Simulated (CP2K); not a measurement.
# Inner-shell spectrum of pyrrolidine

Where do the core excitations of pyrrolidine lie (N K edge), and which settings decide that?

Program: CP2K 2026.2. Level of theory: linear-response TDDFT with core-valence separation, all-electron GAPW. Results are calculated unless marked as measured.

### Step 1. The starting structure

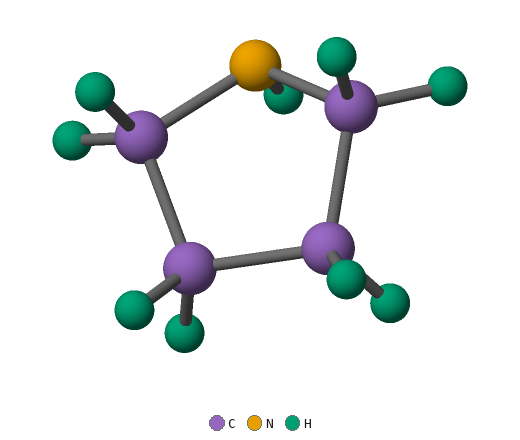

Start, viewed from a free direction; carbon purple, nitrogen orange, hydrogen teal.

Bond lengths: C1–C2 1.523 Å, C2–C3 1.519 Å, C3–N4 1.466 Å, C1–C5 1.519 Å, N4–C5 1.466 Å, C1–H6 1.096 Å, C1–H7 1.095 Å, C2–H8 1.096 Å, C2–H9 1.095 Å, C3–H10 1.096 Å, C3–H11 1.094 Å, N4–H12 1.021 Å, C5–H13 1.094 Å, C5–H14 1.096 Å. Angles: C1–C2–C3 105.1°, C1–C2–H8 109.8°, C1–C2–H9 111.8°, C3–C2–H8 110.8°, C3–C2–H9 111.5°, H8–C2–H9 107.9°, C2–C1–C5 105.1°, C2–C1–H6 109.8°, C2–C1–H7 111.8°, C5–C1–H6 110.8°, C5–C1–H7 111.5°, H6–C1–H7 107.9°, C2–C3–N4 104.7°, C2–C3–H10 110.7°.

### Step 2. Geometry

The start structure is a rough guess, built from the bonding pattern.

run.inp

```
&GLOBAL
  PROJECT mol
  RUN_TYPE GEO_OPT
  PRINT_LEVEL LOW
  PREFERRED_DIAG_LIBRARY SCALAPACK
&END GLOBAL
&MOTION
  &GEO_OPT
    OPTIMIZER BFGS
    MAX_ITER 60
    MAX_FORCE 6.0E-4
    MAX_DR 6.0E-3
    RMS_DR 3.0E-3
  &END GEO_OPT
&END MOTION
&FORCE_EVAL
  &DFT
    BASIS_SET_FILE_NAME BASIS_MOLOPT_UZH
    POTENTIAL_FILE_NAME POTENTIAL_UZH
    CHARGE 0
    &MGRID
      CUTOFF 320
      REL_CUTOFF 40
    &END MGRID
    &SCF
      EPS_SCF 1.0E-6
      MAX_SCF 60
    &END SCF
    &XC
      &XC_FUNCTIONAL PBE
      &END XC_FUNCTIONAL
    &END XC
  &END DFT
  &SUBSYS
    &CELL
      ABC 11 11 11
      PERIODIC XYZ
    &END CELL
    &TOPOLOGY
      &CENTER_COORDINATES
      &END CENTER_COORDINATES
    &END TOPOLOGY
    &COORD
      C    -0.227100   -1.120000    0.127600
      C     1.090200   -0.358300    0.072500
      C     0.697200    1.108700    0.049400
      N    -0.667500    1.119300   -0.485200
      C    -1.303000   -0.047900    0.133000
      H    -0.321800   -1.761500   -0.756200
      H    -0.291100   -1.758000    1.014700
      H     1.637300   -0.628800   -0.838000
      H     1.729700   -0.589500    0.930300
      H     0.699500    1.526600    1.062900
      H     1.376500    1.709000   -0.563200
      H    -0.619100    0.962800   -1.493000
      H    -2.198400   -0.358100   -0.413900
      H    -1.602500    0.195500    1.159100
    &END COORD
    &KIND C
      BASIS_SET TZV2P-MOLOPT-PBE-GTH-q4
      POTENTIAL GTH-PBE-q4
    &END KIND
    &KIND N
      BASIS_SET TZV2P-MOLOPT-PBE-GTH-q5
      POTENTIAL GTH-PBE-q5
    &END KIND
    &KIND H
      BASIS_SET TZV2P-MOLOPT-PBE-GTH-q1
      POTENTIAL GTH-PBE-q1
    &END KIND
  &END SUBSYS
&END FORCE_EVAL
```

On the command line:

```console
$ OMP_NUM_THREADS=2 cp2k.psmp -i run.inp -o run.out
```

Numbers of over 12 decimals in the logs are rounded to 6 here.

Log:

```text
 [... set-up and first SCF ...]
    13 DIIS/Diag.  0.16E-05    0.8     0.00000070       -38.0429501744 -6.74E-12
  *** SCF run converged in    13 steps ***
  Electronic density on regular grids:        -30.0000000001       -0.0000000001
  Core density on regular grids:               29.9999999978       -0.0000000022
  Total charge density on r-space grids:       -0.0000000023
  Total charge density g-space grids:          -0.0000000023
  Overlap energy of the core charge distribution:               2.34316e-06
[...]
Total charge density on r-space grids:       -0.0000000019
  Total charge density g-space grids:          -0.0000000019
  Overlap energy of the core charge distribution:               2.1075e-06
  Self energy of the core charge distribution:                -90.831106
  Core Hamiltonian energy:                                     28.596405
  Hartree energy:                                              36.980200
  Exchange-correlation energy:                                -12.791974
  Total energy:                                               -38.046473
 ENERGY| Total FORCE_EVAL ( QS ) energy [hartree]            -38.046473
```

Run time: 2 min. Hardware: 2 threads of Arm Neoverse V1, shared host; peak memory 0.75 GiB; 3.3 min of CPU time.

The optimisation converged. Bond lengths (Å): C1–C2 1.554, C1–C5 1.552, C2–C3 1.552, C3–N4 1.475, N4–C5 1.474, C–H 1.097 to 1.102, N–H 1.024.

### Step 3. N K edge, PBEh(45%), aug-cc-pVDZ

One atom of each bonding pattern is excited: N4 (bonded to 2 C and H).

run.inp

```
&GLOBAL
  PROJECT mol
  RUN_TYPE ENERGY
  PRINT_LEVEL LOW
  PREFERRED_DIAG_LIBRARY SCALAPACK
&END GLOBAL
&FORCE_EVAL
  &DFT
    BASIS_SET_FILE_NAME EMSL_BASIS_SETS
    POTENTIAL_FILE_NAME POTENTIAL
    AUTO_BASIS RI_XAS MEDIUM
    CHARGE 0
    &MGRID
      CUTOFF 300
      REL_CUTOFF 50
      NGRIDS 5
    &END MGRID
    &QS
      METHOD GAPW
    &END QS
    &POISSON
      PERIODIC NONE
      PSOLVER WAVELET
    &END POISSON
    &SCF
      SCF_GUESS ATOMIC
      EPS_SCF 1.0E-07
      MAX_SCF 60
    &END SCF
    &XC
      &XC_FUNCTIONAL
        &HYB_GGA_XC_PBEH
          _BETA 0.45
        &END HYB_GGA_XC_PBEH
      &END XC_FUNCTIONAL
      &HF
        FRACTION 0.45
        &MEMORY
          MAX_MEMORY 6000
        &END MEMORY
      &END HF
    &END XC
    &XAS_TDP
      &DONOR_STATES
        DEFINE_EXCITED BY_INDEX
        ATOM_LIST 4
        STATE_TYPES 1s
        N_SEARCH 5
        LOCALIZE
      &END DONOR_STATES
      TAMM_DANCOFF T
      N_EXCITED 30
      GRID N 150 200
      &KERNEL
        RI_REGION 3
        &XC_FUNCTIONAL
          &HYB_GGA_XC_PBEH
            _BETA 0.45
          &END HYB_GGA_XC_PBEH
        &END XC_FUNCTIONAL
        &EXACT_EXCHANGE
          FRACTION 0.45
        &END EXACT_EXCHANGE
      &END KERNEL
    &END XAS_TDP
    &LOCALIZE
    &END LOCALIZE
  &END DFT
  &SUBSYS
    &CELL
      ABC 12 12 12
      PERIODIC NONE
    &END CELL
    &TOPOLOGY
      &CENTER_COORDINATES
      &END CENTER_COORDINATES
    &END TOPOLOGY
    &COORD
      C    -0.223925   -1.159881    0.128524
      C     1.122523   -0.385573    0.078585
      C     0.704647    1.109069    0.038064
      N    -0.686149    1.159177   -0.451230
      C    -1.308499   -0.049652    0.119225
      H    -0.332030   -1.812694   -0.748155
      H    -0.303175   -1.800671    1.016828
      H     1.692795   -0.652113   -0.821587
      H     1.763459   -0.607275    0.942161
      H     0.723796    1.535418    1.053929
      H     1.355497    1.730393   -0.590323
      H    -0.676797    1.071579   -1.470953
      H    -2.210071   -0.320725   -0.444725
      H    -1.622071    0.182950    1.149656
    &END COORD
    &KIND C
      BASIS_SET aug-cc-pVDZ
      POTENTIAL ALL
    &END KIND
    &KIND N
      BASIS_SET aug-cc-pVDZ
      POTENTIAL ALL
    &END KIND
    &KIND H
      BASIS_SET aug-cc-pVDZ
      POTENTIAL ALL
    &END KIND
  &END SUBSYS
&END FORCE_EVAL
```

Log:

```text
[banner, memory and clock lines left out]
 [... set-up lines ...]
 [... banner ...]
 TOTAL NUMBERS AND MAXIMUM NUMBERS
  Total number of            - Atomic kinds:                                   3
                             - Atoms:                                         14
                             - Shell sets:                                    85
                             - Shells:                                        90
                             - Primitive Cartesian functions:                148
                             - Cartesian basis functions:                    206
                             - Spherical basis functions:                    196
  Maximum angular momentum of the orbital basis functions:                     2
 SCF PARAMETERS         Density guess:                                    ATOMIC
                        max_scf:                                              60
                        max_scf_history:                                       0
                        max_diis:                                              4
                        eps_scf:                                        1.00E-07
                        eps_scf_history:                                0.00E+00
                        eps_diis:                                       1.00E-01
                        eps_eigval:                                     1.00E-05
                        level_shift [a.u.]:                             0.000000
                        Mixing method:                           DIRECT_P_MIXING
                        No outer SCF
 Extrapolation method: initial_guess
 Number of electrons:                                                         40
 Number of occupied orbitals:                                                 20
 Number of molecular orbitals:                                                20
 Number of orbital functions:                                                196
 Number of independent orbital functions:                                    196
 SCF WAVEFUNCTION OPTIMIZATION
  Step     Update method      Time    Convergence         Total energy    Change
     1 P_Mix/Diag. 0.40E+00   17.7     1.18134102      -213.8998597778 -2.14E+02
     2 P_Mix/Diag. 0.40E+00    3.2     0.45654192      -213.0680182435  8.32E-01
     3 P_Mix/Diag. 0.40E+00    3.2     0.22333064      -212.7099718396  3.58E-01
     4 P_Mix/Diag. 0.40E+00    3.1     0.11480955      -212.5490780987  1.61E-01
     5 P_Mix/Diag. 0.40E+00    3.1     0.07145880      -212.4725319960  7.65E-02
     6 DIIS/Diag.  0.37E-02    3.1     0.05489372      -212.4340000808  3.85E-02
     7 DIIS/Diag.  0.27E-03    3.1     0.00342040      -212.3871402940  4.69E-02
     8 DIIS/Diag.  0.11E-03    3.1     0.00024031      -212.3871410616 -7.68E-07
     9 DIIS/Diag.  0.14E-03    3.2     0.00009532      -212.3871410771 -1.55E-08
    10 DIIS/Diag.  0.32E-04    3.2     0.00006574      -212.3871411082 -3.11E-08
    11 DIIS/Diag.  0.43E-05    3.2     0.00000808      -212.3871411117 -3.50E-09
    12 DIIS/Diag.  0.15E-05    3.1     0.00000130      -212.3871411118 -6.64E-11
    13 DIIS/Diag.  0.12E-05    3.2     0.00000077      -212.3871411118 -4.01E-12
    14 DIIS/Diag.  0.62E-06    3.2     0.00000040      -212.3871411118 -9.66E-13
    15 DIIS/Diag.  0.70E-07    3.2     0.00000003      -212.3871411118 -4.26E-13
  *** SCF run converged in    15 steps ***
  Electronic density on regular grids:        -30.6088950056        9.3911049944
  Core density on regular grids:               40.0000000000       -0.0000000000
  Hard and soft densities (Lebedev):         -210.6169913593     -201.2258861242
  Total Rho_soft + Rho1_hard - Rho1_soft      -40.0000002408
  Total charge density (r-space):              -0.0000002408
  Total Rho_soft + Rho0_soft (g-space):        -0.0000003078
  Overlap energy of the core charge distribution:               5.82845e-06
  Self energy of the core charge distribution:               -176.944829
  Core Hamiltonian energy:                                    -32.186046
  Hartree energy:                                              69.053772
  Exchange-correlation energy:                                 -7.789836
  Hartree-Fock Exchange energy:                               -13.751514
  GAPW| Exc from hard and soft atomic rho1:                   -10.244134
  GAPW| local Eh = 1 center integrals:                        -40.524559
  Total energy:                                              -212.387141
  !===========================================================================!
  !                              XAS TDP                                      !
  !    Starting TDDFPT driven X-rays absorption spectroscopy calculations     !
  !===========================================================================!
  # Create and initialize the XAS_TDP environment
 LOCALIZE| The spread relative to a set of orbitals is computed
 LOCALIZE| Orbitals to be localized: Those with index between          1 and        5
 LOCALIZE| Spread defined by the Berry phase operator
 LOCALIZE| Optimal unitary transformation generated by Jacobi algorithm
  XAS_TDP| Reference calculation: Restricted Closed-Shell Kohn-Sham
  XAS_TDP| Tamm-Dancoff Approximation (TDA): On
  XAS_TDP| Transition Dipole Representation: VELOCITY
  XAS_TDP| EPS_PGF_XAS: 1.0E-05 (= EPS_PGF_ORB)
  XAS_TDP| EPS_FILTER: 1.0E-10
  XAS_TDP| Radial Grid(s) Info: Kind,  na,  nr
                                   N, 150, 200
  XAS_TDP| RI Region's Radius:  3.00 Ang
  XAS_TDP| XC Kernel Functional(s) used for the kernel:
 [... set-up lines ...]
  XAS_TDP| Exact Exchange Kernel: Yes
  EXACT_EXCHANGE| Scale: 0.450
  EXACT_EXCHANGE| Potential : Coulomb
  EXACT_EXCHANGE| EPS_SCREENING: 1.0E-08
  XAS_TDP| Overlap matrix occupation:  1.00
  # Localizing core orbitals for better identification
    Spread Functional     sum_in -w_i ln(|z_in|^2)    sum_in w_i(1-|z_in|^2)
                          sum_in w_i(1-|z_in|^2)/n
    Initial Spread (Berry) :                 6.1386405599        5.8911335742
                                             1.1782267148
    Localization by iterative Jacobi rotation
    Localization  for spin   1 converged in      3 iterations
    Spread Functional     sum_in -w_i ln(|z_in|^2)    sum_in w_i(1-|z_in|^2)
                          sum_in w_i(1-|z_in|^2)/n
    Total Spread (Berry) :                   0.4644446765        0.4638853657
                                             0.0927770731
  # Diagonalize localized MOs wrt the KS matrix in the subspace of each excited
    atom for better donor state identification.
  # Assign the relevant subset of the    5  lowest energy MOs to excited atoms
                    Associated    Associated        Distance to   MO spread (Ang^2)
  Spin  MO index    atom index     atom kind    MO center (Ang)   -w_i ln(|z_ij|^2)
     1         1             4             N          1.479E-04           1.984E-02
  # Integrating the xc kernel on the atomic grids ...
      Excited atom, natoms in RI_REGION:
                 4                   10
  # Computing the RI 3-center Coulomb integrals ...
  # Computing the RI 3-center Exchange integrals for batch    1(/   1) of 1 atoms of kind: N
  # Start of calculations for donor state of type 1s for atom   4 of kind N
    The following localized MO(s) have been associated with the donor state(s)
    based on the overlap with the components of a minimal STO basis:
                                             Spin   MO index     overlap(sum)
                                                1          1          0.99496
    The next best overlap for spin 1 is 0.00000 for MO with index    1
    Mulliken population analysis retricted to the associated MO(s) yields:
                                                  Spin  MO index     charge
                                                     1         1      0.995
    Calculations done:
    First singlet XAS excitation energy (eV):                397.614493
  !===========================================================================!
  !     End of TDDFPT driven X-rays absorption spectroscopy calculations      !
  !===========================================================================!
 ENERGY| Total FORCE_EVAL ( QS ) energy [hartree]           -212.387141
```

It took 68 s on 2 threads; peak memory 1.9 GiB; 2.1 min of CPU time.

196 basis functions. The leading line of an atom is its first one with 35 % of the strongest within 2.5 eV of its lowest line over the strength cut. The first lines with a strength over 0.0015, states within 0.01 eV together:

| atom | energy (eV) | states | strength, one atom |
| --- | --- | --- | --- |
| N4 (bonded to 2 C and H) | 397.61 | 1 | 0.0129 |
|  | 399.05 | 1 | 0.0042 |
|  | 399.15 | 1 | 0.0029 |
|  | 399.46 | 1 | 0.0040 |
|  | 399.81 | 1 | 0.0068 |
|  | 399.96 | 2 | 0.0048 |
|  | 400.01 | 1 | 0.0066 |

On this uncorrected scale the thresholds (GW2X ionisation energy less its shift, from the run below) lie at N4 399.9 eV; lines above them are discretised continuum.

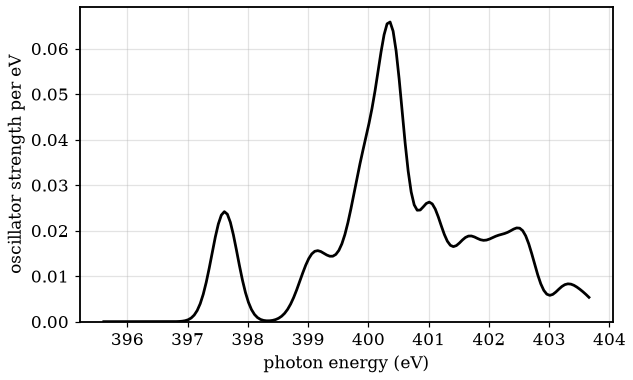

The N K spectrum of all atoms, Gaussian full width 0.5 eV.

### Step 4. GW2X correction, N K edge

Changed: GW2X switched on. The orbitals of the earlier run with this functional and basis are copied in, so most of the SCF is skipped.

Changes to run.inp since step 3:

```diff
@@ -25,3 +25,3 @@
     &SCF
-      SCF_GUESS ATOMIC
+      SCF_GUESS RESTART
       EPS_SCF 1.0E-07
@@ -64,2 +64,4 @@
       &END KERNEL
+      &GW2X
+      &END GW2X
     &END XAS_TDP
```

Log:

```text
 [... SCF ...]
 Total energy:                                              -212.387141
 [...]
  # Start of calculations for donor state of type 1s for atom   4 of kind N
    The following localized MO(s) have been associated with the donor state(s)
    based on the overlap with the components of a minimal STO basis:
                                             Spin   MO index     overlap(sum)
                                                1          1          0.99496
    The next best overlap for spin 1 is 0.00000 for MO with index    1
    Mulliken population analysis retricted to the associated MO(s) yields:
                                                  Spin  MO index     charge
                                                     1         1      0.995
    - GW2X correction for donor MO with spin  1 and MO index    1:
                             iteration                convergence (eV)
                                     1                       14.614733
                                     2                        2.994598
                                     3                        0.049721
                                     4                        0.000012
      Final GW2X shift for this donor MO (eV):   5.111507
    Calculations done:
    First singlet XAS excitation energy (eV):                402.725998
    Ionization potentials for XPS (GW2X):                    405.058085
  !===========================================================================!
  !     End of TDDFPT driven X-rays absorption spectroscopy calculations      !
  !===========================================================================!
 ENERGY| Total FORCE_EVAL ( QS ) energy [hartree]           -211.160577
```

Wall time 26 s (2 threads); peak memory 2 GiB.

The closing ENERGY line (-211.161 Ha) differs from the SCF total energy (-212.387 Ha); it is printed after the GW2X step and isn't used here.

Against PBEh(45%) in aug-cc-pVDZ, the leading line moves by +5.12 eV, to 402.73 eV.

| atom | GW2X shift (eV) | core ionisation energy (eV) | leading line (eV) | term value (eV) |
| --- | --- | --- | --- | --- |
| N4 | 5.11 | 405.06 | 402.73 | 2.33 |

### Step 5. Another functional, N K edge

Changed: functional from PBEh(45%) to PBE.

Changes to run.inp since step 3:

```diff
@@ -31,12 +31,5 @@
       &XC_FUNCTIONAL
-        &HYB_GGA_XC_PBEH
-          _BETA 0.45
-        &END HYB_GGA_XC_PBEH
+        &PBE
+        &END PBE
       &END XC_FUNCTIONAL
-      &HF
-        FRACTION 0.45
-        &MEMORY
-          MAX_MEMORY 6000
-        &END MEMORY
-      &END HF
     &END XC
@@ -56,9 +49,5 @@
         &XC_FUNCTIONAL
-          &HYB_GGA_XC_PBEH
-            _BETA 0.45
-          &END HYB_GGA_XC_PBEH
+          &PBE
+          &END PBE
         &END XC_FUNCTIONAL
-        &EXACT_EXCHANGE
-          FRACTION 0.45
-        &END EXACT_EXCHANGE
       &END KERNEL
```

Log:

```text
 [... SCF ...]
 Total energy:                                              -212.320203
 [...]
  # Start of calculations for donor state of type 1s for atom   4 of kind N
    The following localized MO(s) have been associated with the donor state(s)
    based on the overlap with the components of a minimal STO basis:
                                             Spin   MO index     overlap(sum)
                                                1          1          0.99269
    The next best overlap for spin 1 is 0.00000 for MO with index    1
    Mulliken population analysis retricted to the associated MO(s) yields:
                                                  Spin  MO index     charge
                                                     1         1      0.993
    Calculations done:
    First singlet XAS excitation energy (eV):                379.965807
  !===========================================================================!
  !     End of TDDFPT driven X-rays absorption spectroscopy calculations      !
  !===========================================================================!
 ENERGY| Total FORCE_EVAL ( QS ) energy [hartree]           -212.320203
```

It took 33 s on 2 threads; peak memory 1 GiB.

Against PBEh(45%) in aug-cc-pVDZ, the leading line moves by -17.64 eV, to 379.97 eV; the strength of N4's goes from 0.0129 to 0.0016, so the two may not be the same state. The next line of N4 over the strength cut lies 2.87 eV higher, against 1.44.

(Part 1 of 2 ends here.)

[Banner, clock and machine lines of the logs are left out without a mark of their own.]

[Logs are printed without paths, hosts, clocks, repeated set-up lines and the standing remarks that a program may print on its own settings, such as how far it seeks lower states.]

[Hosts, paths, dates, database ids (printed as entryN), source tags and the programs' standing remarks are cut or masked in the printed files.]
